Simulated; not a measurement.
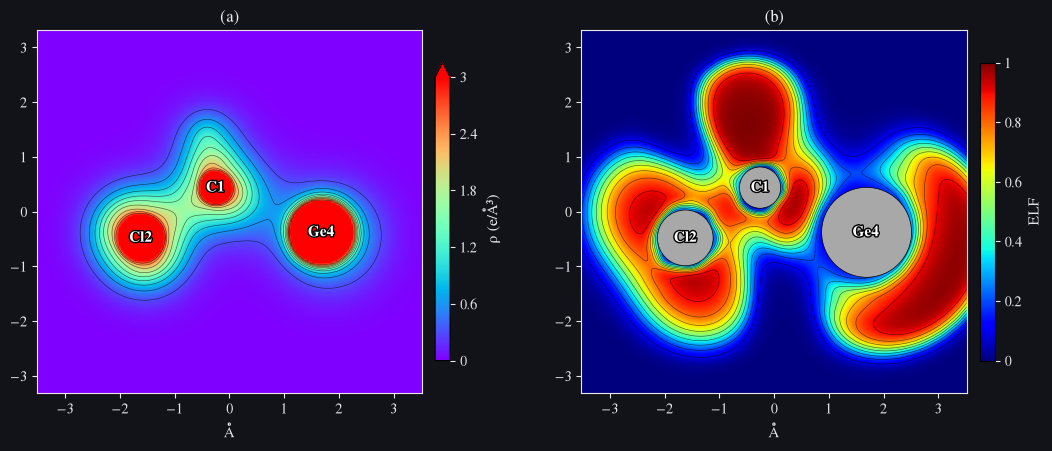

Figure 1: CHClFGe (charge +1). (a) total electron density; (b) ELF on the plane of atoms Cl2, C1 and Ge4. Grey discs cover the atomic cores in the ELF map.

Geometry: PBE-D3(BJ)/def2-SVP.

Theory: isolated molecule in a Gaussian basis; Kohn-Sham density functional theory, functional PBE0.

Input

```
crystal:
  periodic: [false, false, false]
  atoms:
    - {symbol: C, position_ang: [-0.045632, -0.037078, 0.081188]}
    - {symbol: Cl, position_ang: [1.114491, -0.382631, 1.196703]}
    - {symbol: F, position_ang: [-2.018425, -0.783579, 0.666382]}
    - {symbol: Ge, position_ang: [-1.814114, 1.019346, 0.536639]}
    - {symbol: H, position_ang: [0.009420, -0.679778, -0.827701]}
basis:
  gaussian: {orbitals: def2-TZVPD}
total_charge: 1
hamiltonian: {xc: pbe0}
output: {forces: true, orbitals: {seedname: orbitals}}
```

Command:

```sh
dft run input.yaml --threads 1 --pin off --max-ram 2610MiB --events-out events.jsonl --progress --plain --runs-dir runs
```

### Describe what can be read from this map.

The plane passes through C, Cl and Ge nuclei. C–Cl (1.65 Å): the density is about 1.7 e/Å³ at the midpoint; the ELF peaks at about 0.90 between the atoms: localised, covalent bonding. C–Ge (2.11 Å): ρ at the midpoint is about 0.65 e/Å³; the ELF peaks at about 0.95 in the valence shell of C, 0.7 Å from its nucleus, and is about 0.65 at the midpoint. The ELF also peaks beside Cl2, away from the bonds: lone-pair regions.

Cost: the run behind this (5 atoms in its input) took 11 s (wall time) on one thread of Intel Xeon Platinum 8259CL (Skylake/Cascade Lake). The host was shared with other jobs. The program was a development build.
